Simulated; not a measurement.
A series of calculations on CH₃Br₂

Part 1: Relaxation

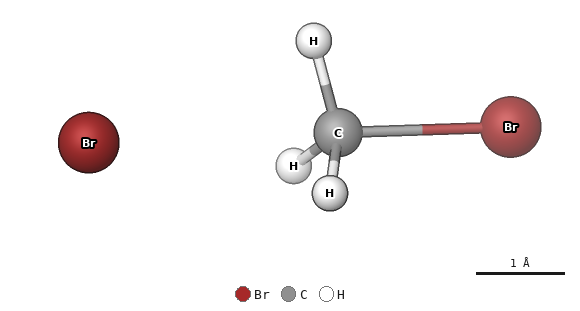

This is the input geometry for a relaxation of CH$_{3}$Br$_{2}$ (charge −1) (started from a transition state, displaced along its imaginary mode). Style: ball-and-stick. Shown at a tilt.

Theory: RKS PBE0-D4/def2-TZVPD.

Input
```yaml
crystal:
  periodic: [false, false, false]
  atoms:
    - {symbol: Br, position_ang: [-1.939182, 1.327153, 1.140957]}
    - {symbol: C, position_ang: [0.222669, -0.151402, -0.130275]}
    - {symbol: Br, position_ang: [1.708453, -1.184029, -1.016484]}
    - {symbol: H, position_ang: [0.727408, 0.647290, 0.449239]}
    - {symbol: H, position_ang: [-0.406635, 0.241933, -0.954689]}
    - {symbol: H, position_ang: [-0.312814, -0.880944, 0.511152]}
basis:
  gaussian: {orbitals: def2-TZVPD}
total_charge: -1
hamiltonian: {xc: pbe0, dispersion: d4}
relax: {f_tol: 0.005, max_steps: 200}
```

Launched with:
```bash
dft run in.yaml --threads 4 --pin off --events-out ev --progress --plain --max-ram 9574MiB
```

Q: What does the optimiser find from here?

A: The atom that moves furthest after the best rigid fit is Br1 (0.27 Å). By element the largest moves are Br 0.27 Å, C 0.08 Å, H 0.06 Å. Among the contacts that change: Br1–C2 2.911 → 3.259 Å, C2–Br3 2.015 → 1.977 Å, C2–H4 1.108 → 1.083 Å. Bond angles that change, for instance: Br3–C2–H4 105.3° → 107.7°. After 5 geometry steps the energy has fallen by 0.110 eV. The largest force component goes from 0.78 to 0.0025 eV/Å.

Step by step:

```json
{"step": "0", "E − E(0), eV": "0.0000", "largest force component, eV/Å": "0.7759"}
{"step": "1", "E − E(0), eV": "-0.0916", "largest force component, eV/Å": "0.3535"}
{"step": "2", "E − E(0), eV": "-0.1055", "largest force component, eV/Å": "0.1847"}
{"step": "3", "E − E(0), eV": "-0.1086", "largest force component, eV/Å": "0.1283"}
{"step": "4", "E − E(0), eV": "-0.1094", "largest force component, eV/Å": "0.0482"}
{"step": "5", "E − E(0), eV": "-0.1095", "largest force component, eV/Å": "0.0025"}
```

Final geometry:

```xyz
6

Br   -2.1331    1.4689    1.2619
C     0.2801   -0.1924   -0.1654
Br    1.7414   -1.2032   -1.0333
H     0.7301    0.6029    0.4151
H    -0.3547    0.2044   -0.9475
H    -0.2640   -0.8807    0.4690
```

The end point in the same view:

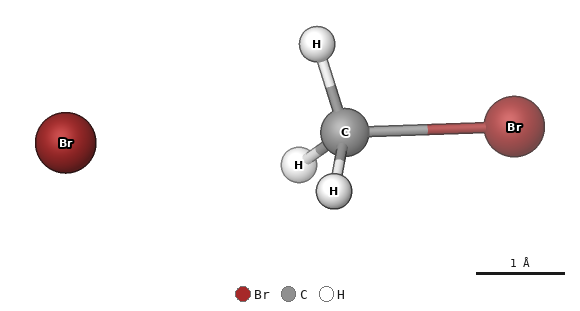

Limits of the set-up: the start holds two separate molecules, 2.8 Å apart at their closest, whose relative position is a soft coordinate.

Part 2: Relaxation

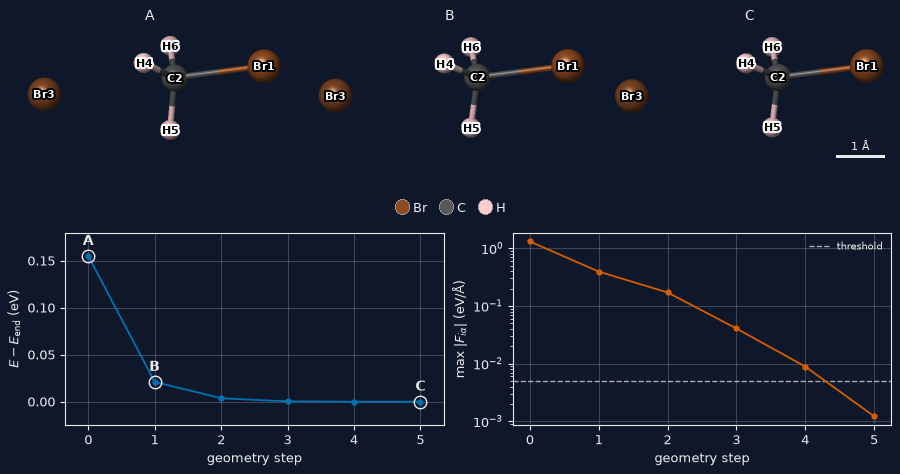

Frames of a relaxation of CH3Br2 (charge −1) (started from a transition state, displaced along its imaginary mode), marked on the history of the run. The picture is a ball-and-stick view, seen at a tilt.

Level of theory: RKS PBE0-D4/def2-TZVPD. Settings: force threshold 0.005 eV/Å; at most 200 steps.

> What happens along the run?

Over 5 geometry steps the energy falls by 0.155 eV. Largest force component: 1.3 eV/Å at the start, 0.0012 eV/Å at the end. Br3 moves most after the best rigid fit: 0.28 Å. By element the largest moves are Br 0.28 Å, C 0.08 Å, H 0.07 Å. Some distances before and after: C2–Br3 2.899 → 3.258 Å, C2–H5 1.122 → 1.083 Å, C2–H4 1.113 → 1.083 Å, Br1–C2 1.997 → 1.977 Å. Bond angles that change, for instance: Br1–C2–H4 104.6° → 107.7°, H4–C2–H5 113.2° → 111.2°. The run took 22 s on 4 threads of Arm Neoverse V1 (shared host). From step 0 to 1: Br3 moves most (0.20 Å), energy −0.134 eV. From step 1 to 5: Br3 moves most (0.08 Å), energy −0.021 eV.

Limits of the set-up: the start holds two separate molecules, 2.8 Å apart at their closest, whose relative position is a soft coordinate.

Part 3: Reaction

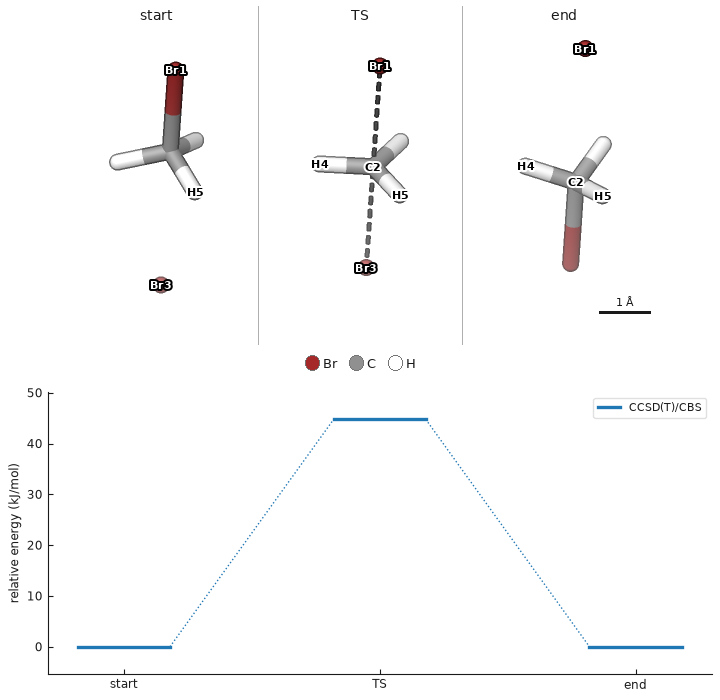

A reaction step of CH3Br2 (charge −1), with its energy diagram. The picture is a stick view, seen from a free direction. Dashed sticks mark bonds that form or break.

Stationary points at PBE0-D4/def2-TZVPD, single-point energies with CCSD(T)/CBS (def2-TZVPPD where no basis is named). The energies are electronic, without zero-point or thermal terms, and both ends are the minima reached downhill from the saddle, with any fragments still in contact. CCSD(T)/CBS stands for a frozen-core estimate: MP2 correlation extrapolated from def2-TZVPPD and def2-QZVPPD, CCSD(T) minus MP2 from the smaller set.

Question: What happens, and what does it cost?

Answer: From the start over the saddle to the end, a bond forms: Br–C (3.26 → 2.46 → 1.98 Å). A bond breaks: Br–C (1.98 → 2.45 → 3.26 Å). The saddle has one imaginary mode, 354i cm⁻¹. With CCSD(T)/CBS the barrier is 44.8 kJ/mol from the start and 44.8 kJ/mol from the end, and the end lies 0.0 kJ/mol above the start.
